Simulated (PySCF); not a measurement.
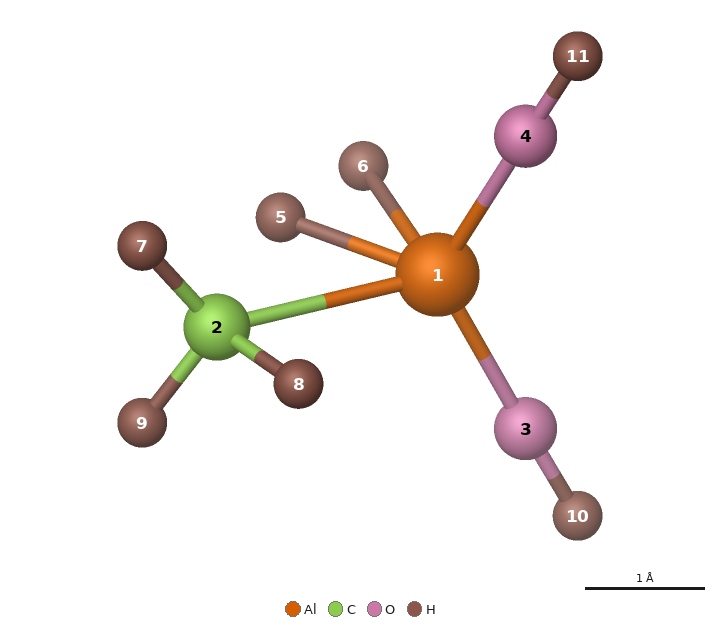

Figure made from data computed with PySCF.

Atoms carry their numbers in the input. Geometry: start.

Give these bond angles: C2–Al1–O3, C2–Al1–H5, C2–Al1–H6, O3–Al1–O4, O3–Al1–H5, O3–Al1–H6, Al1–C2–H8, Al1–C2–H7, Al1–O3–H10.

```tsv
angle	degrees
C2–Al1–O3	112.5
C2–Al1–H5	58.1
C2–Al1–H6	93.8
O3–Al1–O4	125.5
O3–Al1–H5	114.5
O3–Al1–H6	103.0
Al1–C2–H8	76.3
Al1–C2–H7	124.7
Al1–O3–H10	178.9
```

Time and hardware: the PBE0-D4/def2-SVP run behind this (11 atoms in its input) took 9.2 min (wall time) on 4 threads of Intel Xeon at 2.5 GHz. The host was shared with other jobs, which can slow a run.
